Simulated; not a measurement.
# 5-layer F-CC-F chair (AA) in a perpendicular field, part 3 of 3

Wanted: the out-of-plane response of the 5-layer F-CC-F chair (AA). A positive field points along +c.

Plane-wave DFT, PBE-D3(BJ), built-in PAW.

So far. Step 7 (Atoms held, field 0.2 V/Å): The dipole is 0.111 e·Å, and the gap 1.196 eV. Step 8 (Single point, field 0.3 V/Å): The dipole is 0.167 e·Å, and the gap 0.229 eV.

### Step 9. Response, atoms held

This step: plane-wave DFT, PBE-D3(BJ), built-in PAW; response to a field along the normal, atoms held.

The dipoles give the slope, and the difference of two potentials shows where the field is screened.

This step gave:

* equivalent conductor thickness p/(ε₀AE): 17.20 Å
* distance between the outer atoms: 26.96 Å

Table of dipole of the cell by applied field:

```csv
applied field (V/Å),dipole of the cell (e·Å)
-0.050,-0.0278
0.000,4.9e-7
0.050,0.0278
0.100,0.0556
0.200,0.111
0.300,0.167
```

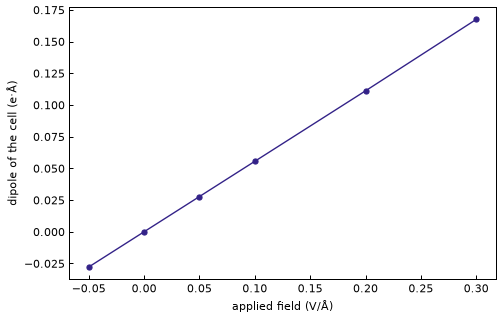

Dipole of the cell against applied field.

The local field over applied field oscillates, so the rows of the table below give means over windows of 5.9 Å about each position, cut where the curve ends. Its maxima inside the range that stand out by 2 % of the span (Å: value): 13.6: 0.671, 19.5: 0.670, 25.4: 0.670, 31.3: 0.671. Its minima: 10.7: 0.220, 16.6: 0.220, 22.5: 0.219, 28.4: 0.220, 34.3: 0.220.

Local field over the applied field, running mean. From the potentials at -0.05 and 0.05 V/Å; running mean over 2.5 Å. Local field over applied field against z; means over each step:

```csv
z (Å),local field over applied field
7.02,0.792
12.92,0.422
18.82,0.421
24.72,0.421
30.62,0.422
36.52,0.606
```

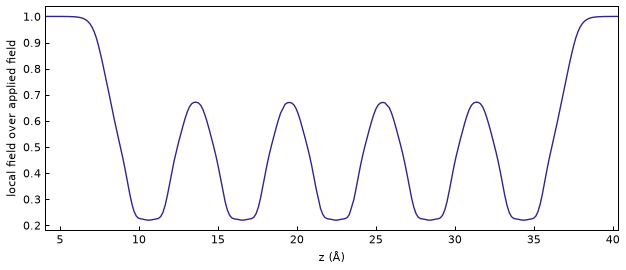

Local field over applied field against z.

The induced electron density oscillates, so the rows of the table below give means over windows of 2 Å about each position, cut where the curve ends. Its first 14 maxima inside the range that stand out by 2 % of the span (Å: e/Å³ per V/Å): 8.6: 0.00453, 9.3: 0.00141, 10.4: 0.00433, 11.5: 0.00119, 12.2: -3.0e-5, 14.5: 0.00456, 15.2: 0.00144, 16.3: 0.00447, 17.4: 0.00117, 18.1: -1.0e-4, 20.4: 0.00456, 21.1: 0.00137, 22.2: 0.00447, 23.3: 0.00112. Its first 14 minima: 9.0: 5.0e-5, 9.7: -0.00119, 10.8: -0.00416, 11.9: -0.00135, 12.6: -0.00449, 14.9: 2.1e-4, 15.6: -0.00115, 16.7: -0.00377, 18.0: -0.00122, 18.7: -0.00452, 20.9: 2.7e-4, 21.6: -0.00112, 22.8: -0.00447, 23.9: -0.00137.

Electrons, planar mean, per unit field. The induced electron density by z; means over each step:

```csv
z (Å),induced electron density (e/Å³ per V/Å)
6,1.7e-5
8,0.00192
10,2.3e-4
12,-0.00148
14,0.00119
16,1.8e-4
18,-0.00143
20,0.00135
22,3.2e-5
24,-0.00150
26,0.00149
28,-7.5e-5
30,-0.00149
32,0.00156
34,-6.5e-5
36,-0.00156
38,-3.5e-4
40,-7.1e-7
```

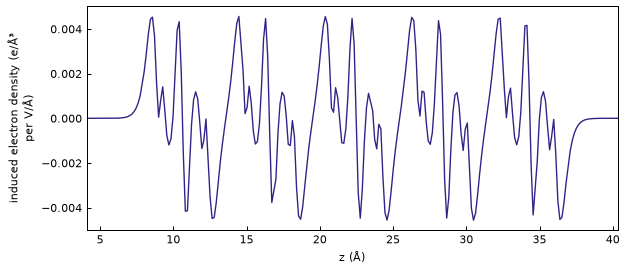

Induced electron density, plotted against z.

The smaller of the gaps on the path and on the k-mesh, counted as 0 under 0.03 eV; in a wide-gap layer a fall can come from a state in the tilted vacuum. The gap by applied field:

```csv
applied field (V/Å),gap (eV)
-0.050,2.63
0.000,3.01
0.050,2.63
0.100,2.17
0.200,1.20
0.300,0.229
```

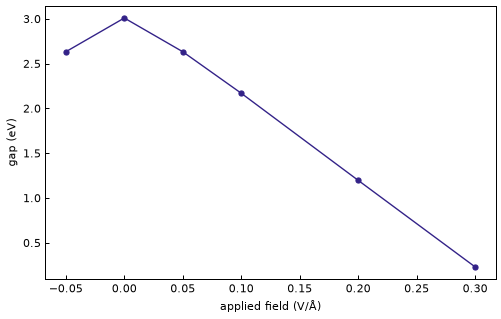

Gap against applied field.

By hand: between -0.05 and 0.05 V/Å the dipole changes by 0.05556 e·Å, a slope of 0.5556 e·Å²/V. A perfect conductor of thickness t has p = ε₀AEt, so t = 180.95 × 0.5556 / 5.843 = 17.20 Å (e/ε₀ = 180.95 V·Å, A in Å²).

The induced dipole is that of a conductor 17.20 Å thick.

### Step 10. Varying the input

This step: plane-wave DFT, PBE-D3(BJ), built-in PAW.

A run with a changed input: it repeats the earlier run at 0.05 V/Å with efield.dipole_correction from true to false and efield.ramp_width from 0.06 to 0.04.

Input file input.yaml:

```yaml
crystal:
  lattice:
    - [2.5975701645, 0.0, 0.0]
    - [-1.2987850822, 2.2495617505, 0.0]
    - [0.0, 0.0, 44.9589871045]
  atoms:
    - { symbol: F, position: [0.6666666667, 0.3333333333, 0.2001824458] }
    - { symbol: C, position: [0.6666666667, 0.3333333333, 0.2306867413] }
    - { symbol: C, position: [0.3333333333, 0.6666666667, 0.2416337807] }
    - { symbol: F, position: [0.3333333333, 0.6666666667, 0.2721310588] }
    - { symbol: F, position: [0.6666666667, 0.3333333333, 0.3321620703] }
    - { symbol: C, position: [0.6666666667, 0.3333333333, 0.3626588346] }
    - { symbol: C, position: [0.3333333333, 0.6666666667, 0.3736033842] }
    - { symbol: F, position: [0.3333333333, 0.6666666667, 0.4040999638] }
    - { symbol: F, position: [0.6666666667, 0.3333333333, 0.4640312076] }
    - { symbol: C, position: [0.6666666667, 0.3333333333, 0.4945277635] }
    - { symbol: C, position: [0.3333333333, 0.6666666667, 0.5054722365] }
    - { symbol: F, position: [0.3333333333, 0.6666666667, 0.5359687924] }
    - { symbol: F, position: [0.6666666667, 0.3333333333, 0.5959000362] }
    - { symbol: C, position: [0.6666666667, 0.3333333333, 0.6263966158] }
    - { symbol: C, position: [0.3333333333, 0.6666666667, 0.6373411654] }
    - { symbol: F, position: [0.3333333333, 0.6666666667, 0.6678379297] }
    - { symbol: F, position: [0.6666666667, 0.3333333333, 0.7278689412] }
    - { symbol: C, position: [0.6666666667, 0.3333333333, 0.7583662193] }
    - { symbol: C, position: [0.3333333333, 0.6666666667, 0.7693132587] }
    - { symbol: F, position: [0.3333333333, 0.6666666667, 0.7998175542] }
kpoints:
  mp_grid: { grid: [24, 24, 1] }
  band_path:
    path: [[0, 0, 0], [0.5, 0, 0], [0.33333333, 0.33333333, 0], [0, 0, 0]]
    npoints: 16
hamiltonian:
  xc: pbe
  dispersion: d3bj
scf:
  occupations: { method: fermi_dirac, width: 0.02585 }
  convergence: { dr2_threshold: 1.0e-10 }
efield:
  axis: 3
  dipole_correction: false
  ramp_position: 0.97
  ramp_width: 0.04
  amplitude: 0.05
output:
  write_potential: true
  write_density: true
  volumetric_format: npy
```

Run with:

```
dft run input.yaml --threads 8 --pin off --max-ram 12288MiB --backend cpu --events-out ev --progress --plain --runs-dir out
```

Numbers of over 12 decimals in the logs are rounded to 6 here.

The program printed:

```text
[...]
Crystal: 20 atoms, lattice volume = 262.713 Å³
Basis set: ecut = 420 eV, 5281 PW (Γ)
Bands: 75, of which v1, the nominal top of the filled ones, is band 55 counted from 1 (54 counted from 0)
Symmetry: 6 space group operations
k-points: 61 of 576 (time reversal used)
[...]
SCF iter   1: F=—  HF=-10583.262805 eV  |F-HF|=—  |Δ(HF+E_count)|=         —  Δρ=7.49e-3  dr2=6.58e-2  ethr=1.77e-3  p=-0.000 e·Å  V_vac-E_F(+/−)=6.97/4.89 eV  ⟨swp⟩=7.7  Hψ=20930  notcnv=0  defer=392
[...]
SCF iter  11: F=-10583.252436 eV  HF=-10583.252436 eV  |F-HF|=2.75e-10  |Δ(HF+E_count)|=  1.29e-10  Δρ=1.27e-7  dr2=3.34e-11  ethr=1.00e-12  p=0.045 e·Å  V_vac-E_F(+/−)=7.06/5.10 eV  ⟨swp⟩=17.0  Hψ=21836  notcnv=0
SCF 1 converged in 11 iterations: F = -10583.252436 eV  dr2 = 3.34e-11
[...]
SCF converged after 11 iterations
Free energy (F): -10583.252436 eV
[...]
Internal energy: -10583.252436 eV  (E = F + TS)
E sigma→0 (E₀):  -10583.252436 eV
Fermi energy:    2.012865 eV
Dipole field:    D = 0.031000 V/Å  (p = 0.045007 e·Å, saw-weighted)
Work function:   not extracted (applied field tilts the vacuum); planar V_es + V_field profile in the machine report
[...]
--- Band table (eV; the first three rows and the last of 61) ---
  k-point 0: bands = [... 51 lower, 0.6211, 0.6211, 0.8253, 0.8253, 3.1732, 3.4524, 3.6724, 3.8842, ... 16 higher]
  k-point 1: bands = [... 51 lower, 0.4940, 0.5768, 0.6983, 0.7811, 3.2768, 3.5566, 3.7770, 3.9889, ... 16 higher]
  k-point 2: bands = [... 51 lower, 0.2533, 0.3628, 0.4551, 0.6595, 3.5428, 3.8226, 4.0432, 4.2551, ... 16 higher]
  k-point 60: bands = [... 51 lower, -2.7869, -2.5851, -2.3829, -2.1722, 8.9556, 8.9781, 9.1612, 9.1841, ... 16 higher]
```

Wall time 33 s (8 threads of Arm Neoverse V2, shared host); peak memory 1.9 GiB.

```csv
quantity,this run,earlier run,difference
dipole along the normal (e·Å),0.04501,0.02778,0.017
gap along the path (eV),2.348,2.632,-0.28
smallest direct gap along the path (eV),2.348,2.632,-0.28
gap on the k-mesh (eV),2.348,2.632,-0.28
```

With the dipole correction off, the periodic images add a field of their own to the typed one.

What moves beyond 0.01 in its unit (for the dipole 0.5 % and 5e-5 e·Å): dipole along the normal (+0.0172 e·Å), gap on the k-mesh (-0.284 eV), gap along the path (-0.284 eV) and smallest direct gap along the path (-0.284 eV).

These numbers are not those of the isolated slab.

### Step 11. The same run with other settings

Another changed input: it repeats the earlier run at 0.05 V/Å with efield.dipole_correction from true to false.

Changes to input.yaml since step 10:

```diff
@@ -41,3 +41,3 @@
   ramp_position: 0.97
-  ramp_width: 0.04
+  ramp_width: 0.06
   amplitude: 0.05
```

The program printed:

```text
[...]
Crystal: 20 atoms, lattice volume = 262.713 Å³
Basis set: ecut = 420 eV, 5281 PW (Γ)
Bands: 75, of which v1, the nominal top of the filled ones, is band 55 counted from 1 (54 counted from 0)
Symmetry: 6 space group operations
k-points: 61 of 576 (time reversal used)
[...]
SCF iter   1: F=—  HF=-10583.262935 eV  |F-HF|=—  |Δ(HF+E_count)|=         —  Δρ=7.48e-3  dr2=6.58e-2  ethr=1.77e-3  p=0.000 e·Å  V_vac-E_F(+/−)=6.97/4.89 eV  ⟨swp⟩=7.8  Hψ=20950  notcnv=0  defer=403
[...]
SCF iter  11: F=-10583.252436 eV  HF=-10583.252436 eV  |F-HF|=1.87e-10  |Δ(HF+E_count)|=  5.64e-11  Δρ=1.27e-7  dr2=3.37e-11  ethr=1.00e-12  p=0.045 e·Å  V_vac-E_F(+/−)=7.06/5.10 eV  ⟨swp⟩=17.0  Hψ=21933  notcnv=0
SCF 1 converged in 11 iterations: F = -10583.252436 eV  dr2 = 3.37e-11
[...]
SCF converged after 11 iterations
Free energy (F): -10583.252436 eV
[...]
Internal energy: -10583.252436 eV  (E = F + TS)
E sigma→0 (E₀):  -10583.252436 eV
Fermi energy:    1.990385 eV
Dipole field:    D = 0.030995 V/Å  (p = 0.045000 e·Å, saw-weighted)
Work function:   not extracted (applied field tilts the vacuum); planar V_es + V_field profile in the machine report
[...]
--- Band table (eV; the first three rows and the last of 61) ---
  k-point 0: bands = [... 51 lower, 0.5986, 0.5986, 0.8029, 0.8029, 3.1507, 3.4299, 3.6500, 3.8617, ... 16 higher]
  k-point 1: bands = [... 51 lower, 0.4715, 0.5543, 0.6758, 0.7586, 3.2543, 3.5341, 3.7545, 3.9665, ... 16 higher]
  k-point 2: bands = [... 51 lower, 0.2308, 0.3403, 0.4327, 0.6370, 3.5203, 3.8001, 4.0207, 4.2326, ... 16 higher]
  k-point 60: bands = [... 51 lower, -2.8094, -2.6076, -2.4054, -2.1946, 8.9332, 8.9556, 9.1387, 9.1617, ... 16 higher]
```

Wall time 33 s (8 threads); peak memory 1.9 GiB; 4.3 min of CPU time.

```csv
quantity,this run,earlier run,difference
dipole along the normal (e·Å),0.04500,0.02778,0.017
gap along the path (eV),2.348,2.632,-0.28
smallest direct gap along the path (eV),2.348,2.632,-0.28
gap on the k-mesh (eV),2.348,2.632,-0.28
```

With the dipole correction off, the periodic images add a field of their own to the typed one.

What moves beyond 0.01 in its unit (for the dipole 0.5 % and 5e-5 e·Å): dipole along the normal (+0.0172 e·Å), gap on the k-mesh (-0.284 eV), gap along the path (-0.284 eV) and smallest direct gap along the path (-0.284 eV).

These numbers are not those of the isolated slab.

### Step 12. Summary of results

| Quantity | Value |
| --- | --- |
| gap without field | 3.01 eV |
| ionisation energy, upper face | 7.69 eV |
| electron affinity, upper face | 4.68 eV |
| equivalent conductor thickness, atoms held | 17.2 Å |

**Reading.** The induced dipole equals that of a perfect conductor 17.20 Å thick, while the outer atoms lie 26.96 Å apart; an out-of-plane ε follows only once a thickness t is chosen, by 1 − 1/ε = 17.20 Å / t. The gap goes from 3.01 eV to 0.23 eV at 0.3 V/Å. In a field the lowest empty level of a wide-gap layer can be a state in the vacuum, whose place depends on the cell. With the field reversed the gap is 2.63 eV at -0.05 V/Å. Semilocal functionals give gaps that are too small, and excitons are not included.

[Logs are printed without paths, hosts, clocks, repeated set-up lines and the standing remarks that a program may print on its own settings, such as how far it seeks lower states.]

[Hosts, paths, dates, database ids (printed as entryN), source tags and the programs' standing remarks are cut or masked in the printed files.]

[Maps of the electrostatic potential energy from the program leave out the sawtooth potential of an applied field or a dipole correction, so their vacuum need not be flat; planar profiles and work functions include it.]
